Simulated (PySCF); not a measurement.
C₄H₆F₂OSi (SMILES O=C/C([SiH3])=C\C(F)F)

```csv
atom,x (Å),y (Å),z (Å)
O,1.0537,2.2590,0.2561
C,0.1241,1.4896,0.2747
C,0.3436,0.0754,-0.0451
Si,2.1852,-0.2185,-0.4283
C,-0.6205,-0.8450,-0.0606
C,-2.0711,-0.5759,0.2456
F,-2.2297,-0.0696,1.4980
F,-2.5942,0.3537,-0.5982
H,-0.8918,1.8283,0.5292
H,2.5353,0.5797,-1.5967
H,2.9532,0.1203,0.7634
H,2.3029,-1.6498,-0.7282
H,-0.3912,-1.8717,-0.3053
H,-2.7001,-1.4759,0.1733
```

Geometry: GFN2-xTB.

Theory: PBE0/pcSseg-1, SCF density, gas phase, non-relativistic (PySCF).

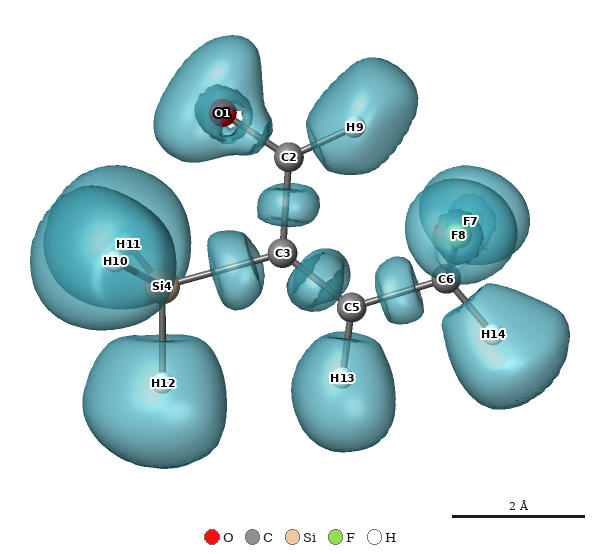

Figure 1. Isosurface of the electron localisation function at 0.75 (cyan), seen at a tilt. Core shells and regions of very low density are left out.

> What do the ELF domains correspond to?

The surface consists of three regions between bonded C–C atoms (shared pairs), one region between bonded C–Si atoms (shared pairs), six regions around hydrogen nuclei, two regions on F in which the atom's valence shell and bonds are merged and one region on O in which the atom's valence shell and bonds are merged.


C–O (1.21 Å): the ELF peaks at about 0.85 between the atoms; a short, multiple covalent bond. C–C (1.33 Å): the ELF peaks at about 0.90 between the atoms: a short, multiple covalent bond.

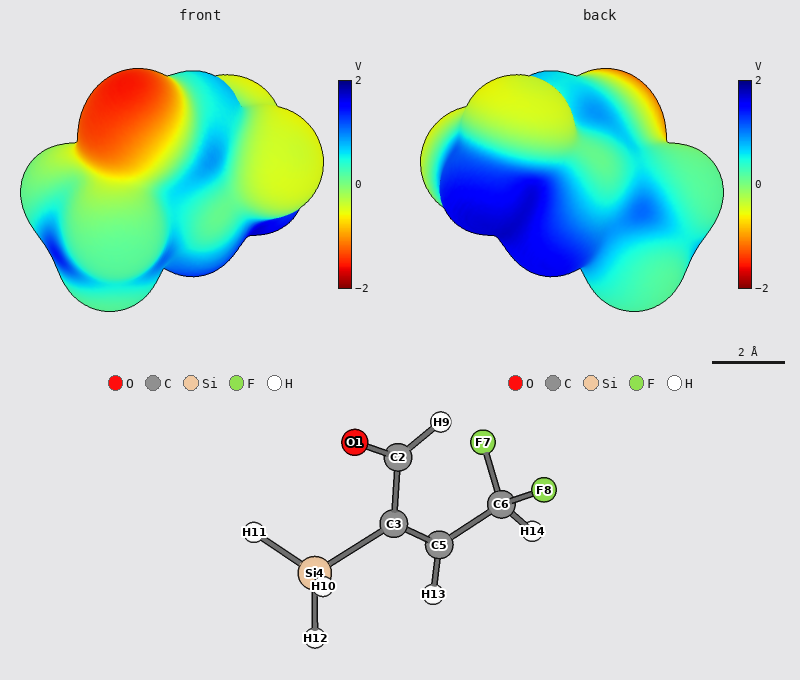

Figure 2. The electrostatic potential painted on the density surface at 0.002 e/bohr³, seen from the front and from behind; the colour scale runs from red (negative) to blue (positive). The bare structure is drawn below in the same view.

> Which sites attract a positive test charge, and which a negative one?

A positive charge is drawn to the negative regions and a negative charge to the positive ones. The most negative region (about −1.5 V) lies over O1, the most positive (about +1.7 V) over C5, C6, H13 and H14. O1 is a likely acceptor of a hydrogen bond.

> What dipole moment does the calculation give?

Its dipole moment is 3.47 D.

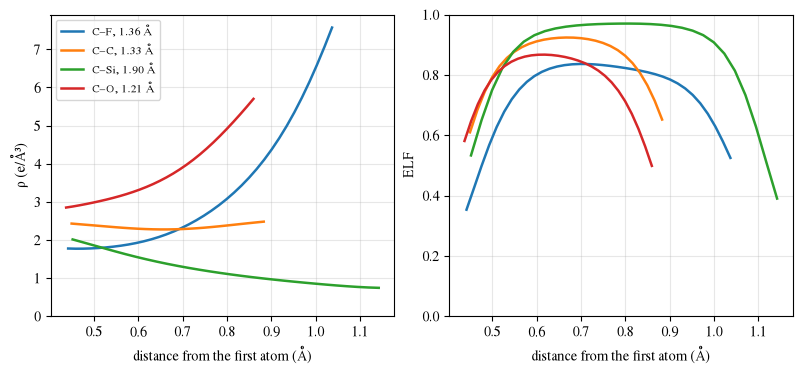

Figure 3. Electron density and electron localisation function along straight lines between neighbouring atoms. The curves leave out the atomic cores.

> What can be read from the curves?

C–F (1.36 Å): ρ is about 2.2 e/Å³ halfway, with its minimum of 1.8 e/Å³ about 0.5 Å from C; the ELF peaks at about 0.85 between the atoms: a polar covalent bond.
C–C (1.33 Å): ρ is about 2.3 e/Å³ halfway; the ELF peaks at about 0.90 between the atoms (a multiple bond).
C–Si (1.90 Å): ρ at the midpoint is about 0.9 e/Å³; the ELF peaks at about 1 between the atoms, as expected for a covalent bond.
C–O (1.21 Å): ρ is about 3.3 e/Å³ halfway; the ELF peaks at about 0.85 between the atoms (a short, multiple covalent bond).

Timing: the PBE0/pcSseg-1 NMR shielding run behind this (14 atoms in its input) took 52 s of wall time on one thread of Arm Neoverse N1, with a peak memory of 0.77 GiB. The host was shared with other jobs, which can slow a run.
